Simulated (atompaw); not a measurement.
**Ce: pseudopotential generation**

- system: cerium (Ce, Z = 58), core [Kr] 4d10, reference valence 4f1 5s2 5p6 5d1 6s2 6p0, valence charge 12.
- method: PAW (atompaw) potential, PBE, scalar-relativistic, made with atompaw 4.2.0.5

### The input
```
Ce 58
GGA-PBE scalarrelativistic loggrid 2001 logderivrange -5 5 251
6 6 5 4 0 0
6 1 0
5 2 1
4 3 1
0 0 0
c
c
c
c
v
v
c
c
c
v
v
c
c
v
v
3
3.00 2.50 2.40 1.74
n
n
y
0.1
n
y
1.25
n
custom polynom2 7 10 vanderbiltortho besselshape
bessel
1.65
3.00
1.90
3.00
3.00
3.00
1.15
1.15
```

The lines that ask for output files, and the closing END, are left off the end of the input.

Launched with:
```bash
atompaw < Ce.input > Ce.log
```

### The program's output
```
 Completed calculations for Ce (AE)

 Exchange-correlation type: GGA, Perdew-Burke-Ernzerhof

 Radial integration grid is logarithmic
 r0 =   1.1590330E-04 h =   6.7223912E-03   n =      2001 rmax =   8.0000000E+01

 Scalar relativistic calculation

 AEatom converged in  36 iterations
   nz     =  58.00
   delta  =       9.979280232230E-15

 All Electron Orbital energies:
  n  l      occupancy      energy
  1  0      2.0000000E+00 -2.9598823E+03
  2  0      2.0000000E+00 -4.7391843E+02
  3  0      2.0000000E+00 -1.0205101E+02
  4  0      2.0000000E+00 -2.0649641E+01
  5  0      2.0000000E+00 -2.9833152E+00
  6  0      2.0000000E+00 -2.7523782E-01
  2  1      6.0000000E+00 -4.2442432E+02
  3  1      6.0000000E+00 -8.6312450E+01
  4  1      6.0000000E+00 -1.5512634E+01
  5  1      6.0000000E+00 -1.7070221E+00
  6  1      0.0000000E+00 -9.9091478E-02
  3  2      1.0000000E+01 -6.3963724E+01
  4  2      1.0000000E+01 -8.1204777E+00
  5  2      1.0000000E+00 -2.2483711E-01
  4  3      1.0000000E+00 -3.9553126E-01

 Total energy
   Total                    :   -17720.91305560096225

 ---
 Completed calculations for Ce (SC)

 Exchange-correlation type: GGA, Perdew-Burke-Ernzerhof

 Radial integration grid is logarithmic
 r0 =   1.1590330E-04 h =   6.7223912E-03   n =      2001 rmax =   8.0000000E+01

 Scalar relativistic calculation

 SCatom converged in   4 iterations
   nz     =  58.00
   delta  =       4.632634729662E-15

 Valence Electron Orbital energies:
  n  l      occupancy      energy
   5  0      2.0000000E+00 -2.9833152E+00
   6  0      2.0000000E+00 -2.7523782E-01
   5  1      6.0000000E+00 -1.7070221E+00
   6  1      0.0000000E+00 -9.9091478E-02
   5  2      1.0000000E+00 -2.2483711E-01
   4  3      1.0000000E+00 -3.9553126E-01

 Total energy
   Total                    :   -17720.91305560363980
   Valence                  :     -481.59813827892123

 PAW parameters:
       lmax =            3
         rc =    3.0085632617919149
        irc =         1513
   rc_shape =    2.5091659647512641
    rc_vloc =    2.4099696749649926
    rc_core =    1.7452905932609972
   Vloc: truncated form - Vps(r)=A.sin(qr)/r for r<rc
   Projector type: improved polynomial pseudization + Vanderbilt ortho.
   Bessel compensation charge shape zeroed at   2.5092E+00

 Number of basis functions     8
 No.   n  nodes  l      Energy         Cp coeff         Occ
  1    5    4    0   -0.2983315E+01 -0.2028813E+01  0.2000000E+01
  2    6    5    0   -0.2752378E+00  0.9068579E+01  0.2000000E+01
  3    5    3    1   -0.1707022E+01 -0.1095693E+01  0.6000000E+01
  4    6    4    1   -0.9909148E-01  0.3379848E+02  0.0000000E+00
  5    5    2    2   -0.2248371E+00 -0.2128564E+03  0.1000000E+01
  6  999    3    2    0.1000000E+00 -0.2147730E+02  0.0000000E+00
  7    4    0    3   -0.3955313E+00 -0.1029330E+01  0.1000000E+01
  8  999    1    3    0.1250000E+01 -0.5029975E+01  0.0000000E+00

 Eigenvalues of overlap operator (in the basis of projectors):
    1        3.48114897E-01
    2        3.99792192E-01
    3        4.41024969E-01
    4        2.55263748E+00
    5        4.13646979E+02
    6        1.35179958E+03
    7        7.52487750E+03
    8        7.62920661E+03

 Orbital leakage outside PAW augmentation regions
   orb  is_core?  %out_of_sphere
   1 0    T           0.00
   2 0    T           0.00
   3 0    T           0.00
   4 0    T           0.00
   5 0    F           0.90
   6 0    F          83.22
   2 1    T           0.00
   3 1    T           0.00
   4 1    T           0.00
   5 1    F           3.82
   6 1    F          94.94
   3 2    T           0.00
   4 2    T           0.00
   5 2    F          39.94
   4 3    F           1.65

 Summary of PAW energies
   Total valence energy     :   -481.59814918432005
   Smooth energy            :     44.30282019226925
   One center               :   -525.90096937658927
   Smooth kinetic           :     22.84245583542344
   Vloc energy              :     18.33019080767305
   Smooth exch-corr         :    -12.18603084165952
   One-center xc            :   -406.20271282471583
```

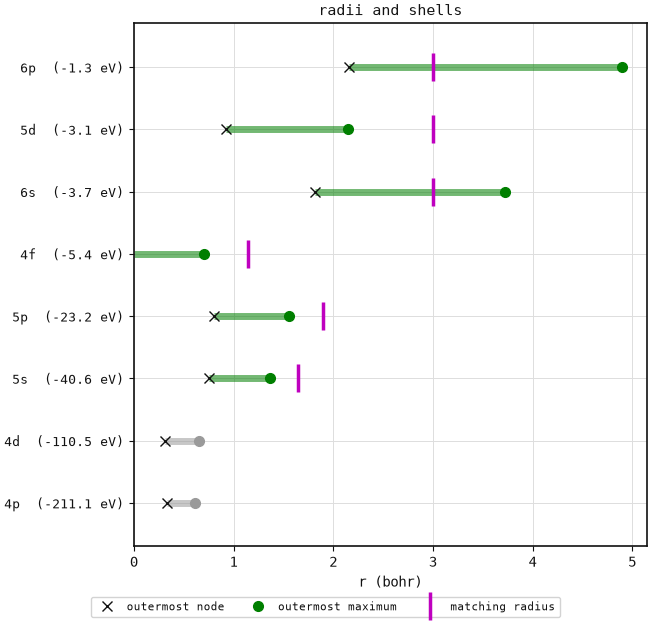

Figure 1. Outer shells of the all-electron reference atom: each bar runs from the outermost node (or the nucleus) to the outermost maximum of u(r); the tick is the radius chosen for the pseudo-wave. Shells without a tick have no pseudo-wave of their own. Levels, nodes and maxima are from ld1.x, scalar-relativistic.

- Radii against the shells: 5s: 1.65 bohr, outside the maximum; 5p: 1.90 bohr, outside the maximum; 4f: 1.15 bohr, outside the maximum; 6s: 3.00 bohr, between node and maximum; 5d: 3.00 bohr, outside the maximum; 6p: 3.00 bohr, between node and maximum. In the spherical-Bessel test 4f stands at −0.127 Ry at the top cutoff of 400 Ry, still falling, against −0.396 Ry all-electron. So the potential is too hard for plane waves up to 400 Ry. No cutoff can be given, and the search for ghost states has no verdict.

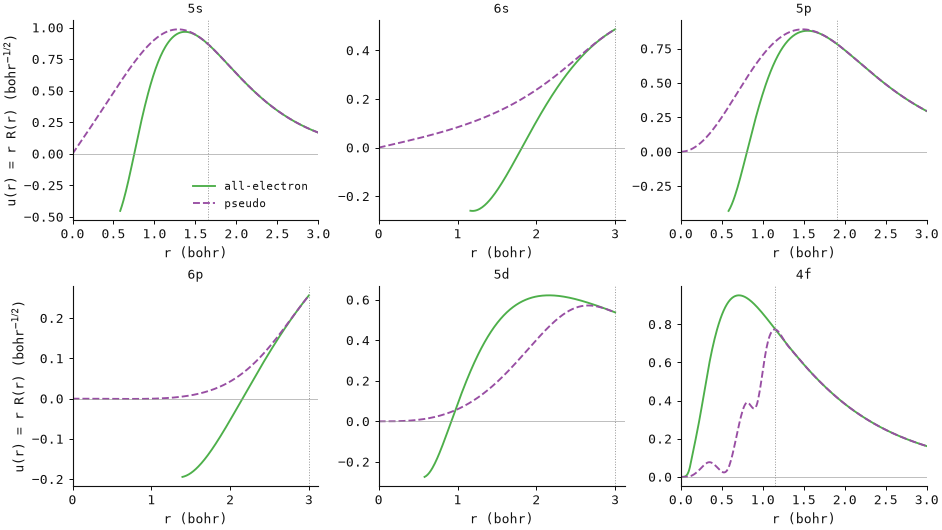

Figure 2. Pseudo-waves (dashed) against the all-electron radial functions (solid). Dotted lines mark the matching radii. The innermost oscillations of some all-electron curves aren't drawn. Pseudo-waves: 5s has no node; 6s has no node; 5p has no node; 6p has no node; 5d has no node; 4f has no node. 6s and 6p have no node although a lower shell of the same l is in the valence; a PAW or ultrasoft set allows that, since orthogonality runs through the overlap operator.

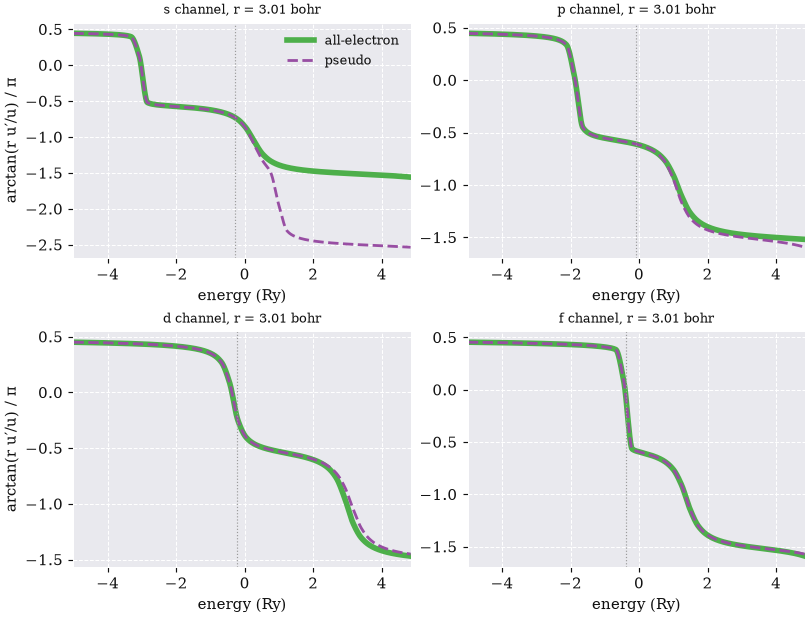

Figure 3. Unwrapped phase arctan(r u′/u) in units of π against energy, all-electron (solid) and pseudo (dashed); the pseudo phase is matched to the all-electron one at the reference energy. Here u = r R(r). The dotted line marks the reference energy of the channel.

- Poles, where the radial function vanishes at the test radius: s: all-electron at -2.9 and 2.8 Ry, pseudo at -2.9, 0.8 and 3.4 Ry; p: all-electron at -1.5 and 4.0 Ry, pseudo at -1.5 and 3.0 Ry; d: all-electron at 0.6 Ry, pseudo at 0.6 Ry; f: all-electron at -0.3 and 3.2 Ry, pseudo at -0.3 and 3.2 Ry.
- First channel to depart above its reference energy: the s channel: its phase error passes 0.05 rad 0.4 Ry above its reference energy, against 0.9 Ry for p.
- Range over which the phases agree within 0.05 rad: s: up to about 0.1 Ry; p: up to about 0.8 Ry; d: up to about 2.4 Ry; f: up to about 4.7 Ry.

### Summary

- outcome: generated, with a spurious state above the valence levels; 4f isn't converged at 400 Ry in the Bessel test
- lowest eigenvalue of the overlap operator S in a Bessel basis (separate test): 0.4 (s channel)
- overlap eigenvalues printed by atompaw (projector basis): 0.348, 0.4, 0.441, 2.55, 414, 1.35e+03, 7.52e+03, 7.63e+03
- share of each valence orbital outside the PAW sphere: 5s 1 %, 6s 83 %, 5p 4 %, 6p 95 %, 5d 40 %, 4f 2 %
- clearest signs, in the scattering phases, of states that the all-electron atom lacks: s near 0.8 Ry
- range over which the phases arctan(r u′/u) at the test radius agree within 0.05 rad (a looser test near the poles than one of phase shifts): s: up to about 0.1 Ry; p: up to about 0.8 Ry; d: up to about 2.4 Ry; f: up to about 4.7 Ry
- valence energy, all-electron and PAW: −481.5981 and −481.5981 Ry
- hardware: 1 CPU thread, shared host
- wall time: 21 s

### Remarks

The Bessel test looks below the valence levels only. The scattering phases show an s state near 0.8 Ry, 1.0 Ry above the channel's reference energy, that the all-electron atom lacks, which is too close to the valence region for the potential to be used. In the spherical-Bessel test 4f stands at −0.127 Ry at the top cutoff of 400 Ry, still falling, against −0.396 Ry all-electron. So the potential is too hard for plane waves up to 400 Ry. No cutoff can be given, and the search for ghost states has no verdict.
